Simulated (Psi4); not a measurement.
# C2H3P (SMILES CC#P): BHLYP/def2-SVPD

What is the vertical ionisation energy of C2H3P at BHLYP/def2-SVPD? 

The calculation is run with Psi4 1.11.

7 further runs of the same task are left out: 6 that didn't finish, 1 set aside as unsound or not needed.

## (1) The structure to begin with

C2H3P has 6 atoms, charge 0, and is taken as a singlet. SMILES: `CC#P`. The shape is that of a GFN2-xTB optimisation.

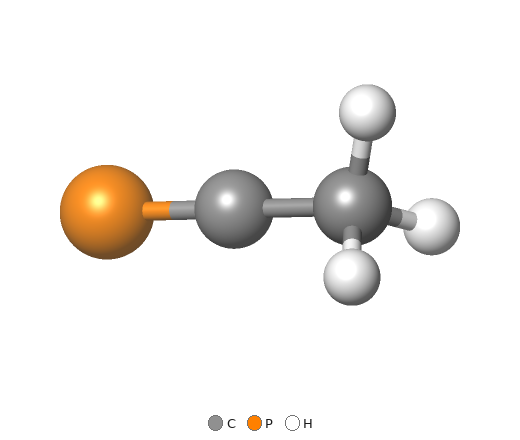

The structure, seen from a chosen angle (carbon grey, phosphorus orange, hydrogen white).

## (2) The energy at BHLYP/def2-SVPD

job.json reads:

```json
{
 "schema_name": "qcschema_input",
 "schema_version": 1,
 "molecule": {
  "schema_name": "qcschema_molecule",
  "schema_version": 2,
  "symbols": ["C", "C", "P", "H", "H", "H"],
  "geometry": [-0.5802782, 0.71511016, -0.47804402, 0.9473764, -1.15564311, 0.77873724, 2.58272649, -3.18040907, 2.12890876, -2.10866979, -0.19420715, -1.5249145, 0.56534936, 1.80480183, -1.80315777, -1.40648536, 2.01032845, 0.89845139],
  "molecular_charge": 0,
  "molecular_multiplicity": 1,
  "fix_symmetry": "c1"
 },
 "driver": "energy",
 "model": {
  "method": "bhhlyp",
  "basis": "def2-SVPD"
 },
 "keywords": {
  "puream": true,
  "e_convergence": 1e-09,
  "d_convergence": 1e-08,
  "scf_type": "pk",
  "dft_radial_points": 99,
  "dft_spherical_points": 590,
  "scf_properties": ["DIPOLE", "MULLIKEN_CHARGES", "WIBERG_LOWDIN_INDICES"]
 }
}
```

Command:

```
$ psi4 --qcschema job.json -n 1 --memory 1600MB
```

stdout:

```text
[...]
  Running in c1 symmetry.
[...]
  Nuclear repulsion =   80.771875290038352
[...]
  Multiplicity = 1
[...]
  Nalpha       = 15
  Nbeta        = 15
[...]
    Number of basis functions: 88
[...]
   @RKS iter   1:  -418.89869763171242   -3.62158e-01   6.81415e-03 DIIS/ADIIS
[...]
   @RKS iter  11:  -419.10381276797204   -1.19371e-12   3.06951e-09 DIIS
[...]
    Orbital Energies [Eh]
    ---------------------
    Doubly Occupied:
       1A    -78.144179     2A    -10.627896     3A    -10.619385
       4A     -6.902863     5A     -4.966469     6A     -4.966467
       7A     -4.965786     8A     -0.885264     9A     -0.759992
      10A     -0.559123    11A     -0.509666    12A     -0.509476
      13A     -0.403102    14A     -0.304926    15A     -0.304885
[...]
  @RKS Final Energy:  -419.10381276797204
   => Energetics <=
    Nuclear Repulsion Energy =             80.7718752900383521
    One-Electron Energy =                -735.9302482899538518
    Two-Electron Energy =                 254.1393913366768231
    DFT Exchange-Correlation Energy =     -18.0848311047333574
    Empirical Dispersion Energy =           0.0000000000000000
    VV10 Nonlocal Energy =                  0.0000000000000000
    Total Energy =                       -419.1038127679721015
[...]
 Multipole Moments:
 ------------------------------------------------------------------------------------
     Multipole            Electronic (a.u.)      Nuclear  (a.u.)        Total (a.u.)
 ------------------------------------------------------------------------------------
 L = 1.  Multiply by 2.5417464519 to convert [e a0] to [Debye]
 Dipole X            :          3.7911298           -4.1267977           -0.3356679
 Dipole Y            :         -4.6648426            5.0739046            0.4090620
 Dipole Z            :          3.1245592           -3.4003797           -0.2758204
 Magnitude           :                                                    0.5967257
[...]
  Mulliken Charges: (a.u.)
   Center  Symbol    Alpha    Beta     Spin     Total
       1     C     2.78445  2.78445  0.00000  0.43110
       2     C     3.18344  3.18344  0.00000 -0.36688
       3     P     7.53163  7.53163  0.00000 -0.06326
       4     H     0.49976  0.49976  0.00000  0.00049
       5     H     0.50032  0.50032  0.00000 -0.00063
       6     H     0.50040  0.50040  0.00000 -0.00081
   Total alpha = 15.00000, Total beta = 15.00000, Total charge =  0.00000
  Wiberg Bond Indices using Orthogonal Lowdin Orbitals:
[...]
```

The result, in JSON:

```text
{
 "driver": "energy",
 "model": {
  "method": "bhhlyp",
  "basis": "def2-SVPD"
 },
 "success": true,
 "return_result": -419.10381276797204,
 "properties": {
  "calcinfo_nbasis": 88,
  "calcinfo_nmo": 88,
  "calcinfo_nalpha": 15,
  "calcinfo_nbeta": 15,
  "calcinfo_natom": 6,
  "nuclear_repulsion_energy": 80.77187529003835,
  "return_energy": -419.10381276797204,
  "scf_one_electron_energy": -735.9302482899539,
  "scf_two_electron_energy": 254.13939133667682,
  "scf_xc_energy": -18.084831104733357,
  "scf_dipole_moment": [-0.3356678768378081, 0.4090620162482965, -0.2758204157125044],
  "scf_total_energy": -419.10381276797204,
  "scf_iterations": 11
 }
}
```

It took 17 s on 1 thread of Intel Xeon Platinum 8259CL at 2.50GHz (Skylake/Cascade Lake), shared host; peak memory 0.73 GiB.

## (3) The doublet cation

c2h3p.py reads:

```python
import psi4

psi4.set_memory(1600000000)
psi4.set_num_threads(1)
psi4.core.set_output_file('output.dat', False)

m = psi4.geometry("""
1 2
C     -0.307070     0.378420    -0.252970
C      0.501330    -0.611540     0.412090
P      1.366720    -1.683000     1.126570
H     -1.115860    -0.102770    -0.806950
H      0.299170     0.955060    -0.954190
H     -0.744280     1.063820     0.475440
units angstrom
symmetry c1
""")

options = {'basis': 'def2-SVPD', 'reference': 'uks', 'puream': True, 'e_convergence': 1e-09, 'd_convergence': 1e-08, 'scf_type': 'pk', 'dft_radial_points': 99, 'dft_spherical_points': 590, 'maxiter': 200}
psi4.set_options(options)

E = psi4.energy('BHHLYP')
print(f'total energy {E:.8f} hartree = {E * 27.211386:.5f} eV')
for k, v in sorted(psi4.core.scalar_variables().items()):
    print(f'{k:45s} {v:18.10f}')
```

Command:

```
$ python c2h3p.py
```

output.dat:

```text
[...]
  Running in c1 symmetry.
[...]
  Nuclear repulsion =   80.771875287102290
[...]
  Multiplicity = 2
[...]
  Nalpha       = 15
  Nbeta        = 14
[...]
    Number of basis functions: 88
[...]
   @UKS iter   1:  -418.64476087123745   -1.08221e-01   4.85783e-03 ADIIS/DIIS
[...]
   @UKS iter  16:  -418.75084598091871   -7.73070e-12   8.30839e-09 DIIS
[...]
   @S^2 Observed:                7.536012221E-01
[...]
    Orbital Energies [Eh]
    ---------------------
    Alpha Occupied:
       1A    -78.465207     2A    -10.934355     3A    -10.837665
       4A     -7.220641     5A     -5.290496     6A     -5.281168
       7A     -5.280815     8A     -1.154093     9A     -1.047054
      10A     -0.804851    11A     -0.742081    12A     -0.729765
      13A     -0.680942    14A     -0.610951    15A     -0.582618
    Alpha Virtual:
      16A     -0.276727    17A     -0.253295    18A     -0.134487
      19A     -0.096435    20A     -0.069667    21A     -0.046628
      22A     -0.046054    23A     -0.020733    24A     -0.017582
      25A     -0.009890    26A      0.018199    27A      0.018422
[...]
  @UKS Final Energy:  -418.75084598091871
   => Energetics <=
    Nuclear Repulsion Energy =             80.7718752871022900
    One-Electron Energy =                -727.6174361573939677
    Two-Electron Energy =                 246.0236165563566999
    DFT Exchange-Correlation Energy =     -17.9289016669836698
    Empirical Dispersion Energy =           0.0000000000000000
    VV10 Nonlocal Energy =                  0.0000000000000000
    Total Energy =                       -418.7508459809186547
[...]
 Multipole Moments:
 ------------------------------------------------------------------------------------
     Multipole            Electronic (a.u.)      Nuclear  (a.u.)        Total (a.u.)
 ------------------------------------------------------------------------------------
 L = 1.  Multiply by 2.5417464519 to convert [e a0] to [Debye]
 Dipole X            :          3.8793748           -4.1267977           -0.2474229
 Dipole Y            :         -4.8029903            5.0739046            0.2709143
 Dipole Z            :          3.1932182           -3.4003797           -0.2071615
 Magnitude           :                                                    0.4213414
[...]
```

On the terminal:

```text
total energy -418.75084598 hartree = -11394.79091 eV
CURRENT ENERGY                                   -418.7508459809
CURRENT REFERENCE ENERGY                         -418.7508459809
DD SOLVATION ENERGY                                 0.0000000000
DFT FUNCTIONAL TOTAL ENERGY                      -418.7508459809
DFT TOTAL ENERGY                                 -418.7508459809
DFT VV10 ENERGY                                     0.0000000000
DFT XC ENERGY                                     -17.9289016670
GRID ELECTRONS ALPHA                               14.9999999325
GRID ELECTRONS BETA                                13.9999999222
GRID ELECTRONS TOTAL                               28.9999998547
NUCLEAR REPULSION ENERGY                           80.7718752871
ONE-ELECTRON ENERGY                              -727.6174361574
PCM POLARIZATION ENERGY                             0.0000000000
PE ENERGY                                           0.0000000000
SCF ITERATION ENERGY                             -418.7508459809
SCF ITERATIONS                                     16.0000000000
SCF TOTAL ENERGY                                 -418.7508459809
TWO-ELECTRON ENERGY                               246.0236165564
XC GRID RADIAL POINTS                              99.0000000000
XC GRID SPHERICAL POINTS                          590.0000000000
XC GRID TOTAL POINTS                           334460.0000000000
```

It took 36 s on 1 thread of Intel Xeon Platinum 8259CL at 2.50GHz (Skylake/Cascade Lake), shared host; peak memory 0.74 GiB.

## (4) Summary of results

Level: BHLYP/def2-SVPD.

| quantity | value |
| --- | --- |
| singlet C2H3P: total energy | -419.10381 Eh |
| singlet C2H3P: dipole moment | 1.52 D |
| singlet C2H3P: HOMO energy | -8.30 eV |
| singlet C2H3P: LUMO energy | 0.13 eV |
| singlet C2H3P: HOMO–LUMO gap | 8.43 eV |
| doublet cation: total energy | -418.75085 Eh |
| doublet cation: HOMO energy (highest over α and β) | -15.59 eV |
| doublet cation: LUMO energy (lowest over α and β) | -10.97 eV |
| doublet cation: ⟨S²⟩ | 0.754 |
| vertical ionisation energy (to the doublet cation) | 9.605 eV |

**Reading.** The vertical ionisation energy comes to 9.60 eV (927 kJ/mol). The negative HOMO energy of the first species, 8.30 eV, lies 1.31 eV below that difference.
